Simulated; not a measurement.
## Nudged elastic band, with input and output: C$_{2}$HClFI (part 1 of 2)

- system: C$_{2}$HClFI
- method: RKS r2SCAN-D4/def2-SVP

The run did not end well. One setting was made poor on purpose. It belongs to a series of runs on one base structure; here: band between the two ends.

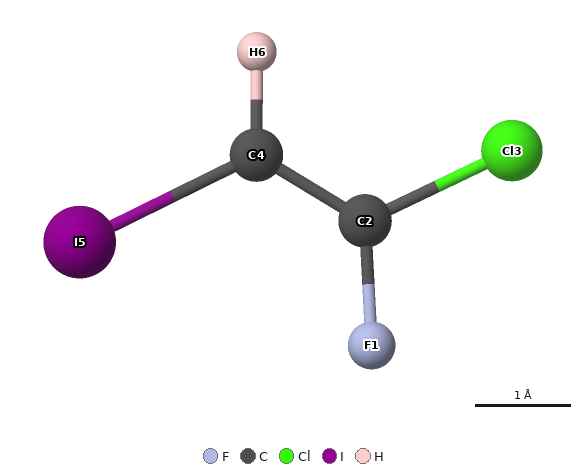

Fig. 1: The input geometry (ball-and-stick view, seen on its broad side; atoms are numbered from 1 in the order of the input).

### What the run reported

| quantity | value |
| --- | --- |
| outcome | not converged |
| highest image above the start (band not converged) | 2.807 eV |
| highest image above the end | 2.764 eV |
| hardware | 2 threads of Intel Xeon (Sapphire Rapids), 16 GiB of memory available, shared host |
| wall time | 12 min (CPU time 23 min) |
| peak memory | 0.22 GiB |

### Diagnosis

The run did not converge: “NEB band did not converge after 60 iterations: max|band force component| = 7.80e-2 eV/Å (threshold 5.0e-2); raise `neb.max_iterations` in a new run, which can start from the last band evaluated (`neb.initial_path`, with `crystal.atoms` and `neb.final_atoms` set to its first and last images), add images, or start from endpoints closer to local minima …” Its last values aren't those of a finished run. A deliberately poor setting: straight start.

### Input file
```yaml
crystal:
  periodic: [false, false, false]
  atoms:
    - { symbol: F, position_ang: [-1.627892, -0.060652, 0.569501] }
    - { symbol: C, position_ang: [-0.318736, -0.221069, 0.541784] }
    - { symbol: Cl, position_ang: [0.295487, -0.961848, 1.97069] }
    - { symbol: C, position_ang: [0.46019, 0.147475, -0.480121] }
    - { symbol: I, position_ang: [-0.305047, 1.041895, -2.200164] }
    - { symbol: H, position_ang: [1.538099, -0.009801, -0.44789] }
basis:
  gaussian: { orbitals: def2-SVP }
hamiltonian:
  xc: r2scan
  dispersion: d4
neb:
  order_check: false
  images: 5
  f_tol: 0.05
  max_iterations: 60
  initial_path: linear
  final_atoms:
    - { symbol: F, position_ang: [0.58265543, -0.82563583, 1.57983635] }
    - { symbol: C, position_ang: [-0.14229196, -0.27754406, 0.61263595] }
    - { symbol: Cl, position_ang: [-1.81246487, -0.22298945, 0.99040814] }
    - { symbol: C, position_ang: [0.44032407, 0.16246583, -0.50951656] }
    - { symbol: I, position_ang: [-0.54922844, 1.03932813, -2.11029225] }
    - { symbol: H, position_ang: [1.52310677, 0.06037538, -0.60927163] }
```

Run as:
```bash
dft run input.yaml --threads 2 --pin off --max-ram 3072MiB --backend cpu --events-out ev --progress --plain --runs-dir out
```

### What the program printed
```
Engine: dft, x86_64-unknown-linux-gnu
Functional definition: r2SCAN
  parameter k0 = 0.174
  parameter k1 = 0.065
  parameter a1 = 4.9479
  exchange = r2scan_x(k0 = k0, k1 = k1, a1 = a1)
  correlation = r2scan_c
1033 factors; their error is unknown
mean field evaluation 1: about -25417.2656 eV, gradient 4.3e1 eV
mean field evaluation 2: about -25406.1956 eV, gradient 7.1e1 eV
mean field evaluation 4: about -25421.8284 eV, gradient 6.6e0 eV
mean field evaluation 8: about -25421.9286 eV, gradient 1.4e-1 eV
mean field evaluation 16: about -25421.8816 eV, gradient 1.2e-4 eV
mean field -25421.88157893 eV, -934.2369164554 hartree, gradient 2.1e-5 eV, S^2 0.000000; 0 other end points of the search recorded, 0 dependent functions left out
the calculation of the forces begins
reference -25421.88158527 eV, -934.2369166885 hartree; 32, 32 occupied and 59, 59 virtual orbitals, 1033 factors
1033 factors; their error is unknown
mean field evaluation 32: about -25421.8380 eV, gradient 2.4e-3 eV
mean field -25421.83804154 eV, -934.2353164859 hartree, gradient 2.1e-5 eV, S^2 0.000000; 0 other end points of the search recorded, 0 dependent functions left out
[... from here on the field's lines of each further geometry are left out, up to the last ...]
NEB iter   1: max|band force component| = 1.617e0 eV/Å  barrier→ = 3.0947 eV  barrier← = 3.0518 eV  Δτ_max = 0.1933 Å  (268 SCF iters)
NEB iter   2: max|band force component| = 1.424e0 eV/Å  barrier→ = 2.8322 eV  barrier← = 2.7893 eV  Δτ_max = 0.0954 Å  (208 SCF iters)
NEB iter   3: max|band force component| = 1.286e0 eV/Å  barrier→ = 2.8083 eV  barrier← = 2.7655 eV  CI = image 3  Δτ_max = 0.1714 Å  (167 SCF iters)
NEB iter   4: max|band force component| = 1.258e0 eV/Å  barrier→ = 2.8657 eV  barrier← = 2.8229 eV  CI = image 3  Δτ_max = 0.1211 Å  (189 SCF iters)
NEB iter   5: max|band force component| = 1.061e0 eV/Å  barrier→ = 3.0134 eV  barrier← = 2.9706 eV  CI = image 3  Δτ_max = 0.1153 Å  (168 SCF iters)
NEB iter   6: max|band force component| = 1.207e0 eV/Å  barrier→ = 2.7631 eV  barrier← = 2.7203 eV  CI = image 3  Δτ_max = 0.0593 Å  (181 SCF iters)
NEB iter   7: max|band force component| = 1.110e0 eV/Å  barrier→ = 2.8813 eV  barrier← = 2.8384 eV  CI = image 3  Δτ_max = 0.0581 Å  (169 SCF iters)
NEB iter   8: max|band force component| = 1.164e0 eV/Å  barrier→ = 3.0318 eV  barrier← = 2.9889 eV  CI = image 3  Δτ_max = 0.0585 Å  (168 SCF iters)
NEB iter   9: max|band force component| = 1.564e0 eV/Å  barrier→ = 3.1516 eV  barrier← = 3.1088 eV  CI = image 3  Δτ_max = 0.0582 Å  (192 SCF iters)
NEB iter  10: max|band force component| = 1.106e0 eV/Å  barrier→ = 2.8034 eV  barrier← = 2.7605 eV  CI = image 3  Δτ_max = 0.0294 Å  (179 SCF iters)
NEB iter  11: max|band force component| = 1.104e0 eV/Å  barrier→ = 2.8294 eV  barrier← = 2.7866 eV  CI = image 3  Δτ_max = 0.0292 Å  (168 SCF iters)
NEB iter  12: max|band force component| = 1.075e0 eV/Å  barrier→ = 2.9296 eV  barrier← = 2.8868 eV  CI = image 3  Δτ_max = 0.0291 Å  (168 SCF iters)
NEB iter  13: max|band force component| = 9.557e-1 eV/Å  barrier→ = 3.0059 eV  barrier← = 2.9630 eV  CI = image 3  Δτ_max = 0.0293 Å  (172 SCF iters)
NEB iter  14: max|band force component| = 1.642e0 eV/Å  barrier→ = 3.0813 eV  barrier← = 3.0385 eV  CI = image 3  Δτ_max = 0.0294 Å  (183 SCF iters)
NEB iter  15: max|band force component| = 1.088e0 eV/Å  barrier→ = 2.9469 eV  barrier← = 2.9041 eV  CI = image 3  Δτ_max = 0.0147 Å  (193 SCF iters)
NEB iter  16: max|band force component| = 1.113e0 eV/Å  barrier→ = 2.9410 eV  barrier← = 2.8982 eV  CI = image 3  Δτ_max = 0.0291 Å  (169 SCF iters)
NEB iter  17: max|band force component| = 1.129e0 eV/Å  barrier→ = 2.9556 eV  barrier← = 2.9127 eV  CI = image 3  Δτ_max = 0.0296 Å  (169 SCF iters)
NEB iter  18: max|band force component| = 1.132e0 eV/Å  barrier→ = 2.9731 eV  barrier← = 2.9302 eV  CI = image 3  Δτ_max = 0.0154 Å  (168 SCF iters)
NEB iter  19: max|band force component| = 1.175e0 eV/Å  barrier→ = 3.0127 eV  barrier← = 2.9699 eV  CI = image 3  Δτ_max = 0.0077 Å  (165 SCF iters)
NEB iter  20: max|band force component| = 1.147e0 eV/Å  barrier→ = 3.0174 eV  barrier← = 2.9746 eV  CI = image 3  Δτ_max = 0.0153 Å  (157 SCF iters)
NEB iter  21: max|band force component| = 1.260e0 eV/Å  barrier→ = 3.0535 eV  barrier← = 3.0107 eV  CI = image 3  Δτ_max = 0.0309 Å  (176 SCF iters)
NEB iter  22: max|band force component| = 9.522e-1 eV/Å  barrier→ = 2.9706 eV  barrier← = 2.9278 eV  CI = image 3  Δτ_max = 0.0153 Å  (199 SCF iters)
NEB iter  23: max|band force component| = 9.675e-1 eV/Å  barrier→ = 2.9668 eV  barrier← = 2.9239 eV  CI = image 3  Δτ_max = 0.0273 Å  (173 SCF iters)
NEB iter  24: max|band force component| = 9.272e-1 eV/Å  barrier→ = 2.9686 eV  barrier← = 2.9257 eV  CI = image 3  Δτ_max = 0.0303 Å  (169 SCF iters)
NEB iter  25: max|band force component| = 1.082e0 eV/Å  barrier→ = 2.9889 eV  barrier← = 2.9460 eV  CI = image 3  Δτ_max = 0.0308 Å  (171 SCF iters)
NEB iter  26: max|band force component| = 1.698e0 eV/Å  barrier→ = 3.0731 eV  barrier← = 3.0303 eV  CI = image 3  Δτ_max = 0.0154 Å  (177 SCF iters)
NEB iter  27: max|band force component| = 1.227e0 eV/Å  barrier→ = 2.9218 eV  barrier← = 2.8789 eV  CI = image 3  Δτ_max = 0.0077 Å  (188 SCF iters)
NEB iter  28: max|band force component| = 1.237e0 eV/Å  barrier→ = 2.9260 eV  barrier← = 2.8831 eV  CI = image 3  Δτ_max = 0.0154 Å  (146 SCF iters)
NEB iter  29: max|band force component| = 1.245e0 eV/Å  barrier→ = 2.9292 eV  barrier← = 2.8864 eV  CI = image 3  Δτ_max = 0.0308 Å  (159 SCF iters)
NEB iter  30: max|band force component| = 1.216e0 eV/Å  barrier→ = 2.9465 eV  barrier← = 2.9037 eV  CI = image 3  Δτ_max = 0.0307 Å  (171 SCF iters)
NEB iter  31: max|band force component| = 1.242e0 eV/Å  barrier→ = 2.9498 eV  barrier← = 2.9070 eV  CI = image 3  Δτ_max = 0.0147 Å  (172 SCF iters)
NEB iter  32: max|band force component| = 1.191e0 eV/Å  barrier→ = 2.9780 eV  barrier← = 2.9352 eV  CI = image 3  Δτ_max = 0.0613 Å  (173 SCF iters)
NEB iter  33: max|band force component| = 1.153e0 eV/Å  barrier→ = 2.9039 eV  barrier← = 2.8611 eV  CI = image 3  Δτ_max = 0.0309 Å  (190 SCF iters)
NEB iter  34: max|band force component| = 1.033e0 eV/Å  barrier→ = 2.9552 eV  barrier← = 2.9124 eV  CI = image 3  Δτ_max = 0.0304 Å  (170 SCF iters)
NEB iter  35: max|band force component| = 1.067e0 eV/Å  barrier→ = 3.0024 eV  barrier← = 2.9595 eV  CI = image 3  Δτ_max = 0.0154 Å  (167 SCF iters)
NEB iter  36: max|band force component| = 1.201e0 eV/Å  barrier→ = 3.0224 eV  barrier← = 2.9795 eV  CI = image 3  Δτ_max = 0.0308 Å  (173 SCF iters)
NEB iter  37: max|band force component| = 1.123e0 eV/Å  barrier→ = 2.9241 eV  barrier← = 2.8813 eV  CI = image 3  Δτ_max = 0.0154 Å  (194 SCF iters)
NEB iter  38: max|band force component| = 1.109e0 eV/Å  barrier→ = 2.9391 eV  barrier← = 2.8963 eV  CI = image 3  Δτ_max = 0.0303 Å  (176 SCF iters)
NEB iter  39: max|band force component| = 1.127e0 eV/Å  barrier→ = 2.9549 eV  barrier← = 2.9120 eV  CI = image 3  Δτ_max = 0.0154 Å  (166 SCF iters)
NEB iter  40: max|band force component| = 1.131e0 eV/Å  barrier→ = 2.9794 eV  barrier← = 2.9366 eV  CI = image 3  Δτ_max = 0.0153 Å  (173 SCF iters)
NEB iter  41: max|band force component| = 1.130e0 eV/Å  barrier→ = 2.9921 eV  barrier← = 2.9493 eV  CI = image 3  Δτ_max = 0.0153 Å  (173 SCF iters)
NEB iter  42: max|band force component| = 1.274e0 eV/Å  barrier→ = 3.0374 eV  barrier← = 2.9946 eV  CI = image 3  Δτ_max = 0.0077 Å  (175 SCF iters)
NEB iter  43: max|band force component| = 1.572e0 eV/Å  barrier→ = 3.0552 eV  barrier← = 3.0124 eV  CI = image 3  Δτ_max = 0.0154 Å  (186 SCF iters)
NEB iter  44: max|band force component| = 9.105e-1 eV/Å  barrier→ = 2.9691 eV  barrier← = 2.9263 eV  CI = image 3  Δτ_max = 0.0155 Å  (191 SCF iters)
NEB iter  45: max|band force component| = 9.131e-1 eV/Å  barrier→ = 2.9577 eV  barrier← = 2.9149 eV  CI = image 3  Δτ_max = 0.0153 Å  (175 SCF iters)
NEB iter  46: max|band force component| = 8.859e-1 eV/Å  barrier→ = 2.9501 eV  barrier← = 2.9073 eV  CI = image 3  Δτ_max = 0.0154 Å  (174 SCF iters)
NEB iter  47: max|band force component| = 8.842e-1 eV/Å  barrier→ = 2.9535 eV  barrier← = 2.9106 eV  CI = image 3  Δτ_max = 0.0154 Å  (176 SCF iters)
NEB iter  48: max|band force component| = 8.535e-1 eV/Å  barrier→ = 2.9528 eV  barrier← = 2.9100 eV  CI = image 3  Δτ_max = 0.0228 Å  (165 SCF iters)
NEB iter  49: max|band force component| = 1.069e0 eV/Å  barrier→ = 2.9792 eV  barrier← = 2.9364 eV  CI = image 3  Δτ_max = 0.0116 Å  (172 SCF iters)
NEB iter  50: max|band force component| = 1.114e0 eV/Å  barrier→ = 2.9801 eV  barrier← = 2.9373 eV  CI = image 3  Δτ_max = 0.0232 Å  (165 SCF iters)
NEB iter  51: max|band force component| = 9.334e-1 eV/Å  barrier→ = 2.9534 eV  barrier← = 2.9105 eV  CI = image 3  Δτ_max = 0.0465 Å  (172 SCF iters)
NEB iter  52: max|band force component| = 6.954e-1 eV/Å  barrier→ = 2.8978 eV  barrier← = 2.8550 eV  CI = image 3  Δτ_max = 0.0879 Å  (167 SCF iters)
NEB iter  53: max|band force component| = 4.035e-1 eV/Å  barrier→ = 2.8249 eV  barrier← = 2.7821 eV  CI = image 3  Δτ_max = 0.1053 Å  (164 SCF iters)
NEB iter  54: max|band force component| = 9.324e-1 eV/Å  barrier→ = 2.8175 eV  barrier← = 2.7747 eV  CI = image 3  Δτ_max = 0.0441 Å  (167 SCF iters)
NEB iter  55: max|band force component| = 6.035e-1 eV/Å  barrier→ = 2.8143 eV  barrier← = 2.7715 eV  CI = image 3  Δτ_max = 0.0520 Å  (164 SCF iters)
NEB iter  56: max|band force component| = 2.983e-1 eV/Å  barrier→ = 2.8151 eV  barrier← = 2.7723 eV  CI = image 3  Δτ_max = 0.0299 Å  (163 SCF iters)
NEB iter  57: max|band force component| = 2.168e-1 eV/Å  barrier→ = 2.8099 eV  barrier← = 2.7671 eV  CI = image 3  Δτ_max = 0.0193 Å  (165 SCF iters)
NEB iter  58: max|band force component| = 2.970e-1 eV/Å  barrier→ = 2.8079 eV  barrier← = 2.7651 eV  CI = image 3  Δτ_max = 0.0046 Å  (170 SCF iters)
NEB iter  59: max|band force component| = 1.881e-1 eV/Å  barrier→ = 2.8072 eV  barrier← = 2.7643 eV  CI = image 3  Δτ_max = 0.0026 Å  (125 SCF iters)
the calculation of the forces begins
reference -25420.19913938 eV, -934.1750879426 hartree; 32, 32 occupied and 59, 59 virtual orbitals, 1033 factors
these checks for a lower state are left out or cut short: starts, cluster_reference, orbital_swaps, neighbouring_geometries, increment
1033 factors; their error is unknown
mean field -25421.41869706 eV, -934.2199058605 hartree, gradient 3.8e-5 eV, S^2 0.000000; 0 other end points of the search recorded, 0 dependent functions left out
the calculation of the forces begins
reference -25421.41870323 eV, -934.2199060873 hartree; 32, 32 occupied and 59, 59 virtual orbitals, 1033 factors
NEB iter  60: max|band force component| = 7.799e-2 eV/Å  barrier→ = 2.8067 eV  barrier← = 2.7639 eV  CI = image 3  Δτ_max = 0.0048 Å  (126 SCF iters)
```
